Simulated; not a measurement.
**Hf3Fe: one candidate structure**

Aim: relax Hf3Fe from this start, A15 type (Pm-3n, No. 223), and see where it ends.

Program: an electronic-structure code. Level of theory: DFT PBE, scalar-relativistic, plane waves, PAW. These are calculated values, not measurements.

## (1) Starting point

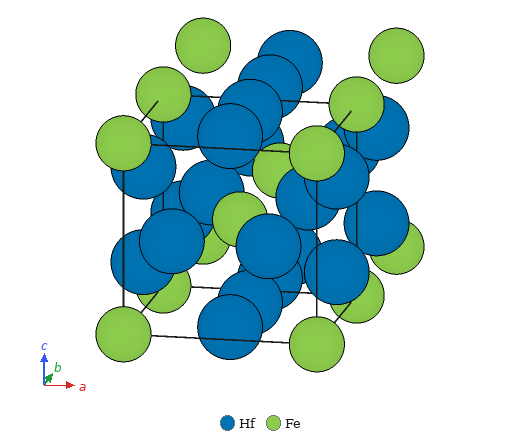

Start, viewed slightly off an axis; hafnium blue, iron green. 1×2×1 cells are drawn. Atoms on the faces are drawn again on the opposite ones.

Structure file:

```cif
data_structure
_symmetry_space_group_name_H-M 'Pm-3n'
_symmetry_Int_Tables_number 223
_cell_length_a 5.2441
_cell_length_b 5.2441
_cell_length_c 5.2441
_cell_angle_alpha 90.000
_cell_angle_beta 90.000
_cell_angle_gamma 90.000
_cell_volume 144.22
loop_
_atom_site_label
_atom_site_type_symbol
_atom_site_symmetry_multiplicity
_atom_site_Wyckoff_symbol
_atom_site_fract_x
_atom_site_fract_y
_atom_site_fract_z
_atom_site_occupancy
Hf1 Hf 6 c 0.00000 0.50000 0.25000 1
Fe1 Fe 2 a 0.00000 0.00000 0.00000 1
```

## (2) Probe: one point at the start

Contents of input.yaml:

```yaml
crystal:
  lattice:
    - [5.2441429336, 0.0, 0.0]
    - [0.0, 5.2441429336, 0.0]
    - [0.0, 0.0, 5.2441429336]
  atoms:
    - { symbol: Hf, position: [0.0, 0.5, 0.25] }
    - { symbol: Hf, position: [0.0, 0.5, 0.75] }
    - { symbol: Hf, position: [0.25, 0.0, 0.5] }
    - { symbol: Hf, position: [0.75, 0.0, 0.5] }
    - { symbol: Hf, position: [0.5, 0.75, 0.0] }
    - { symbol: Hf, position: [0.5, 0.25, 0.0] }
    - { symbol: Fe, position: [0.0, 0.0, 0.0], spin: 4.0 }
    - { symbol: Fe, position: [0.5, 0.5, 0.5], spin: 4.0 }
basis:
  ecutwfc: 420
kpoints:
  mp_grid: { grid: [4, 4, 4] }
hamiltonian:
  xc: pbe
scf:
  occupations: { method: gaussian, width: 0.1 }
  lower_state_search: "off"
output:
  forces: true
  stress: true
  eigenvalues: true
  populations: true
magnetization:
  spin_polarized: true
```

Launch:

```console
$ dft run input.yaml --threads 1 --pin off --max-ram 2560MiB --backend cpu --events-out ev --progress --plain --runs-dir out
```

Log:

```text
[... 54 lines left out ...]
SCF 1 converged in 23 iterations: F = -103287.740492 eV  dr2 = 6.80e-9
SCF converged after 23 iterations
an eigenvalue changed by more than its tolerance at an iteration that met the thresholds in force, so the SCF went on 1 time: the last check found none over its tolerance
Magnetization: 2.2246 μB (95.1123 up, 92.8877 down)
Absolute magnetization: 4.1950 μB (∫|ρ↑−ρ↓|, with the PAW one-centre terms)
Spin contamination: 0.6284 ħ² per cell (⟨S²⟩ above its minimum at these occupations)
Per-site moments (μB) at R_I (Å): [(-0.05842010024591491, 1.081604480055), (-0.05842010024591493, 1.081604480055), (-0.05842010024591449, 1.081604480055), (-0.05842010024591489, 1.081604480055), (-0.05842010024591427, 1.081604480055), (-0.05842010024591489, 1.081604480055), (1.52757096482576, 1.2092705710856477), (1.5275709648257578, 1.2092705710856477)]
Free energy (F): -103287.740492 eV
Harris-Foulkes:  -103287.740492 eV  (|F-HF|=6.58e-9)
Internal energy: -103287.699550 eV  (E = F + TS)
E sigma→0 (E₀):  -103287.720021 eV
Entropy (-TS):   -0.040942 eV (-5.118 meV/atom)
Fermi energy:    20.999890 eV
--- Per-component energies (eV) ---
  E_band       = 172.394329
  E_kinetic    = 3276.251935
  E_local      = -33159.635377  (includes V_loc(G=0)·N_el)
  E_nonlocal   = -7029.257992
  E_hartree    = 15539.836175
  E_xc         = -2046.605528
  E_vxc        = -1914.389769  (∫ρ·V_xc dr)
  E_paw        = -44304.753934  (= ΣΔE_a)
  E_vpaw       = 7919.753882  (= ΣTr[D̂ρ^β])
  E_aug_tail   = 0.001726  (compensation charges beyond the density's cutoff)
  E_ewald      = -35563.536556
  E_smearing   = -0.040942  (= −TS)
  E_closure    = 0.000000  (closes the sum)
  Σ components = -103287.740492   (vs F -103287.740492, Δ=0.00e0)
--- Forces (eV/Å), atoms counted from 1 ---
  atom   1  Hf     0.00000000     0.00000000     0.00000000
  atom   2  Hf     0.00000000    -0.00000000     0.00000000
  atom   3  Hf     0.00000000     0.00000000     0.00000000
  atom   4  Hf     0.00000000    -0.00000000     0.00000000
  atom   5  Hf    -0.00000000    -0.00000000     0.00000000
  atom   6  Hf     0.00000000    -0.00000000     0.00000000
  atom   7  Fe     0.00000000     0.00000000     0.00000000
  atom   8  Fe     0.00000000    -0.00000000     0.00000000
  max |Σ_I F_I| component: 8.10e-18 eV/Å
--- Stress (GPa, compression-positive) ---
        7.797307       0.000000       0.000000
       -0.000000       7.797307       0.000000
        0.000000      -0.000000       7.797307
  P = ⅓ Tr σ = 7.7973 GPa (77.973 kbar)
--- Band table (eV; the first three rows and the last of 20) ---
  k-point 0 ↑: bands = ["-66.2971", "-66.2970", "-40.1359", "-40.0841", "-40.0841", "-39.9008", "-39.9008", "-39.9008", "-32.3376", "-32.3376", "-32.3376", "-32.3376", "-32.3376", "-32.3376", "-10.0187", "-10.0187", "-9.8239", "-9.0549", "-9.0549", "-9.0549", "-8.6024", "-8.6024", "-8.6024", "-8.5751", "-8.5751", "-8.5751", "-8.4621", "-8.4621", "-8.4621", "-7.8099", "-7.8099", "-7.8099", "9.8784", "9.8784", "9.8971", "9.9160", "9.9160", "9.9160", "9.9245", "9.9245", "9.9245", "9.9634", "9.9838", "9.9838", "9.9838", "10.0091", "10.0091", "10.0240", "10.0240", "10.0240", "10.0245", "10.0245", "10.0245", "10.0314", "10.0314", "10.0314", "10.0326", "10.0326", "10.0513", "10.0513", "10.0513", "10.0518", "10.0567", "10.0567", "10.0567", "10.0592", "10.0592", "10.0592", "10.0668", "10.0668", "10.0668", "10.0823", "10.0823", "10.0823", "13.8278", "17.6356", "17.6356", "17.9235", "18.7527", "18.7527", "18.7527", "19.1123", "19.1123", "19.1123", "19.3940", "19.3940", "19.7230", "19.7230", "19.7230", "19.8551", "19.9646", "19.9646", "19.9646", "20.4630", "20.4630", "20.4630", "20.5263", "20.5263", "20.9546", "22.4727", "22.4727", "22.7350", "22.7350", "22.7350", "25.9714", "25.9714", "25.9714", "27.3075", "27.3075", "27.4381", "27.4381", "27.7802", "27.7802", "27.7802", "27.7954", "27.7954", "27.7954", "27.9986"]
  k-point 1 ↑: bands = ["-66.2971", "-66.2970", "-40.1237", "-40.0898", "-40.0624", "-39.9301", "-39.9008", "-39.9008", "-32.3376", "-32.3376", "-32.3376", "-32.3376", "-32.3375", "-32.3375", "-10.0065", "-9.9445", "-9.6432", "-9.0472", "-9.0472", "-8.9773", "-8.6592", "-8.6592", "-8.6424", "-8.5821", "-8.5056", "-8.5056", "-8.4829", "-8.4820", "-8.4820", "-8.1585", "-7.8108", "-7.8108", "9.8809", "9.8866", "9.9083", "9.9170", "9.9188", "9.9188", "9.9225", "9.9384", "9.9384", "9.9718", "9.9830", "9.9830", "9.9908", "10.0046", "10.0120", "10.0196", "10.0217", "10.0217", "10.0234", "10.0260", "10.0260", "10.0271", "10.0293", "10.0303", "10.0334", "10.0334", "10.0436", "10.0436", "10.0454", "10.0490", "10.0490", "10.0501", "10.0508", "10.0544", "10.0544", "10.0566", "10.0619", "10.0638", "10.0638", "10.0657", "10.0822", "10.0822", "14.3407", "17.1431", "17.4342", "17.9127", "18.5997", "18.5997", "18.9092", "19.1513", "19.2437", "19.2870", "19.2870", "19.5219", "19.5948", "19.5948", "19.6278", "19.7064", "20.0611", "20.0611", "20.2642", "20.3446", "20.7088", "20.8715", "20.8715", "20.9931", "21.4031", "22.5572", "22.6414", "22.6894", "22.7287", "22.7287", "25.6577", "25.8040", "25.8040", "26.5002", "26.6187", "26.8444", "27.0127", "27.0644", "27.0644", "27.6071", "27.6071", "28.2666", "28.2904", "28.3830"]
  k-point 2 ↑: bands = ["-66.2970", "-66.2970", "-40.1044", "-40.1044", "-39.9991", "-39.9991", "-39.9008", "-39.9008", "-32.3377", "-32.3377", "-32.3376", "-32.3376", "-32.3374", "-32.3374", "-9.9729", "-9.9729", "-9.0404", "-9.0404", "-8.9470", "-8.9470", "-8.8013", "-8.8013", "-8.6757", "-8.6757", "-8.5327", "-8.5327", "-8.5174", "-8.5174", "-8.4598", "-8.4598", "-7.8118", "-7.8118", "9.8857", "9.8857", "9.9190", "9.9190", "9.9193", "9.9193", "9.9612", "9.9612", "9.9763", "9.9763", "9.9791", "9.9791", "9.9906", "9.9906", "9.9936", "9.9936", "10.0082", "10.0082", "10.0234", "10.0234", "10.0263", "10.0263", "10.0267", "10.0267", "10.0342", "10.0342", "10.0353", "10.0353", "10.0360", "10.0360", "10.0474", "10.0474", "10.0510", "10.0510", "10.0540", "10.0540", "10.0642", "10.0642", "10.0645", "10.0645", "10.0817", "10.0817", "15.6637", "15.6637", "17.5328", "17.5328", "18.5138", "18.5138", "19.1337", "19.1337", "19.1548", "19.1548", "19.2804", "19.2804", "19.6571", "19.6571", "19.8903", "19.8903", "20.0415", "20.0415", "20.4626", "20.4626", "21.5416", "21.5416", "21.6423", "21.6423", "22.1783", "22.1783", "22.2861", "22.2861", "22.7473", "22.7473", "24.9777", "24.9777", "25.7621", "25.7621", "26.1224", "26.1224", "26.5538", "26.5538", "27.3045", "27.3045", "27.5964", "27.5964", "27.7845", "27.7845"]
  k-point 9 ↓: bands = ["-64.6053", "-64.6053", "-40.0335", "-40.0335", "-40.0335", "-40.0335", "-40.0335", "-40.0335", "-30.6825", "-30.6825", "-30.6825", "-30.6825", "-30.6825", "-30.6825", "-9.0287", "-9.0287", "-9.0287", "-9.0287", "-9.0287", "-9.0287", "-9.0287", "-9.0287", "-8.6701", "-8.6701", "-8.6701", "-8.6701", "-8.6701", "-8.6701", "-8.5988", "-8.5988", "-8.5988", "-8.5988", "9.9586", "9.9586", "9.9586", "9.9586", "9.9586", "9.9586", "9.9709", "9.9709", "9.9737", "9.9737", "9.9737", "9.9737", "9.9737", "9.9737", "9.9782", "9.9782", "9.9782", "9.9782", "9.9970", "9.9970", "9.9970", "9.9970", "9.9970", "9.9970", "10.0205", "10.0205", "10.0205", "10.0205", "10.0205", "10.0205", "10.0221", "10.0221", "10.0276", "10.0276", "10.0276", "10.0276", "10.0303", "10.0303", "10.0303", "10.0303", "10.0303", "10.0303", "18.0799", "18.0799", "18.0799", "18.0799", "18.0799", "18.0799", "18.1861", "18.1861", "20.0990", "20.0990", "20.0990", "20.0990", "20.4790", "20.4790", "20.4790", "20.4790", "20.4790", "20.4790", "21.5166", "21.5166", "21.5166", "21.5166", "21.5166", "21.5166", "23.5369", "23.5369", "23.5369", "23.5369", "23.5369", "23.5369", "24.1680", "24.1680", "24.1680", "24.1680", "26.0691", "26.0691", "26.0691", "26.0691", "26.0691", "26.0691", "27.1804", "27.1804", "27.1804", "27.1804"]
--- Löwdin populations: 8 sites ---
  site symbol       q [e]    m [muB]
     0     Hf     26.0002    -0.1389
     1     Hf     26.0002    -0.1389
     2     Hf     26.0002    -0.1389
     3     Hf     26.0002    -0.1389
     4     Hf     26.0002    -0.1389
     5     Hf     26.0002    -0.1389
     6     Fe     15.6383     1.5595
     7     Fe     15.6383     1.5595
  spilling = 0.003841 (of n_electrons = 188.000000)
```

Run time: 28 s. Hardware: 1 thread of Intel Xeon 6975P-C (Granite Rapids), shared host; peak memory 0.69 GiB.

By site:

```
atom  moment in the atom's sphere (μB)  Löwdin electrons
 Hf1                             -0.06             26.00
 Hf2                             -0.06             26.00
 Hf3                             -0.06             26.00
 Hf4                             -0.06             26.00
 Hf5                             -0.06             26.00
 Hf6                             -0.06             26.00
 Fe7                              1.53             15.64
 Fe8                              1.53             15.64
```

The Löwdin counts miss 0.72 of the 188 electrons, which the atomic orbitals do not span, so they are no charges.

The probe gives pressure 7.8 GPa, largest force 0.00 eV/Å, gap on this mesh none (metal). With stress or forces this large, a rough relaxation on a coarse mesh goes ahead of the careful one.

[end of part 1 of 3]
